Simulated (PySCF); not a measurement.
**CO (carbon monoxide) (triplet): density, localisation and related maps**

Input file:

```
{"job": {"kind": "epr"}, "charge": 0, "multiplicity": 3}
C     -0.543602    -0.239112     0.055277
O      0.561076     0.210300    -0.067407
```

Run with:

```sh
OMP_NUM_THREADS=1 python probes_run.py task.json out
```

Geometry: PBE0-D3(BJ)/def2-SVP.

Computed with UKS B3LYP, IGLO-III on C O, non-relativistic, mean-field spin-orbit, GIAO (PySCF 2.14.0, density-fitted response routines).

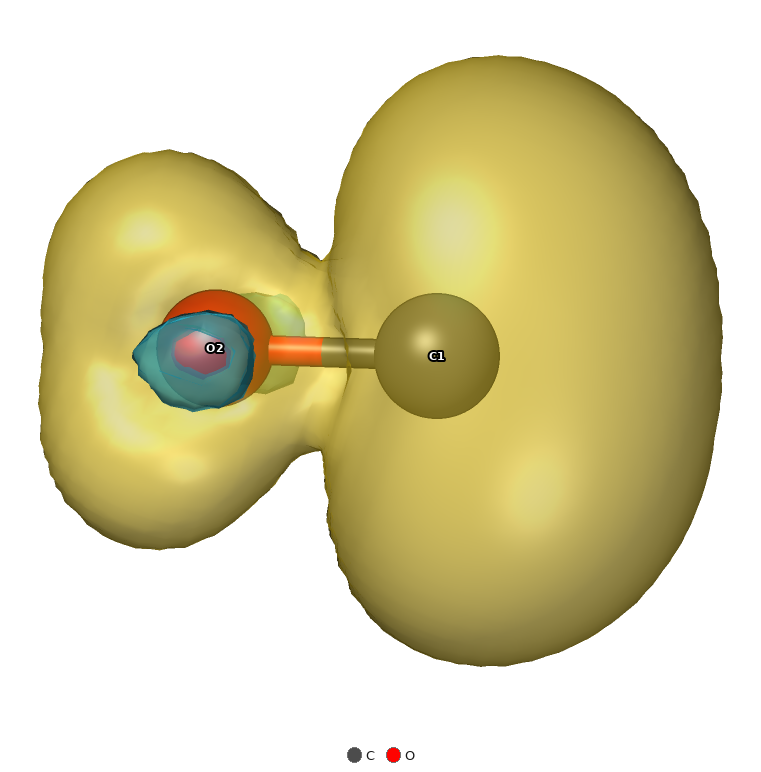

Figure 1. Isosurfaces of the spin density (α minus β) at +0.02 (yellow) and −0.02 e/Å³ (cyan), seen from one side.

> Describe the spin distribution.

The unpaired spin (2 electrons) lies mostly on C1 (about 1.6) and O2 (about 0.4), in electrons by Hirshfeld's partition.

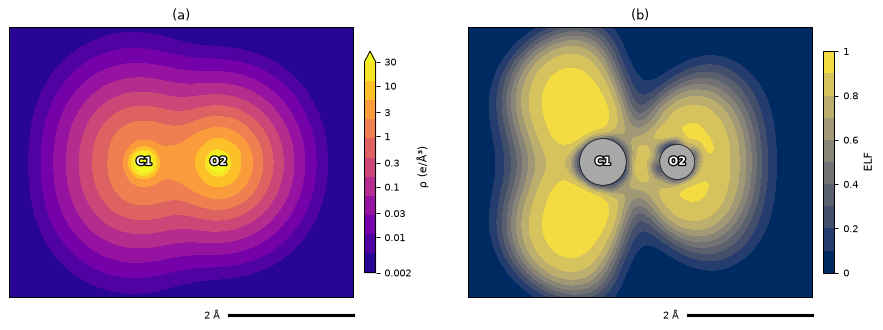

Figure 2. (a) total electron density; (b) electron localisation function on a plane that holds the molecular axis. Grey discs cover the atomic cores in the ELF map.

> Read the bonding off the picture.

The section cuts through C and O sites.
C–O (1.20 Å): the density is about 3.3 e/Å³ at the midpoint; the ELF peaks at about 0.85 between the atoms; a multiple bond.
The ELF also peaks beside C1 and O2, away from the bonds: non-bonding electrons, paired or unpaired.

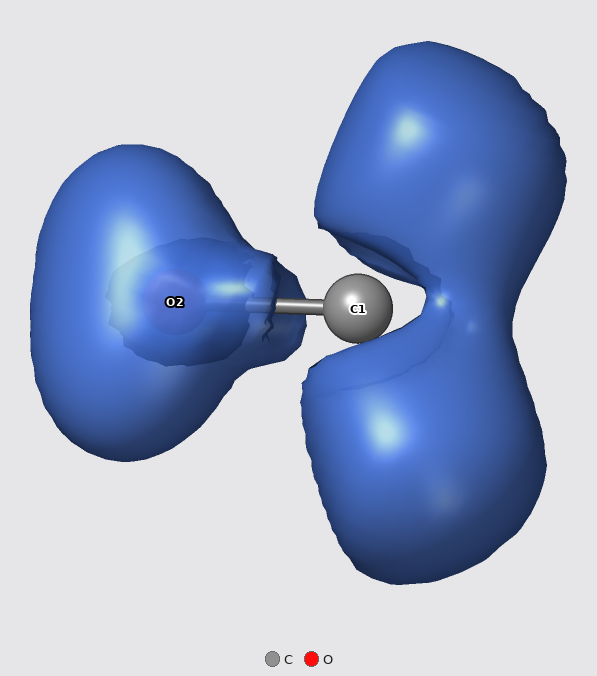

Figure 3. Isosurface of the electron localisation function at 0.75 (blue), seen from one side. Only the valence region is drawn (cores and ρ < 0.01 e/Å³ removed).

> Describe the localisation domains.

At this value the surface marks out one region on O in which the atom's valence shell and bonds are merged and one lobe on C, pointing away from the bonds (non-bonding electrons).

Time and hardware: the PySCF run behind this (2 atoms in its input) took 2.7 s on one thread of Arm Neoverse V1, with a peak memory of 0.27 GiB. The host was shared with other jobs.
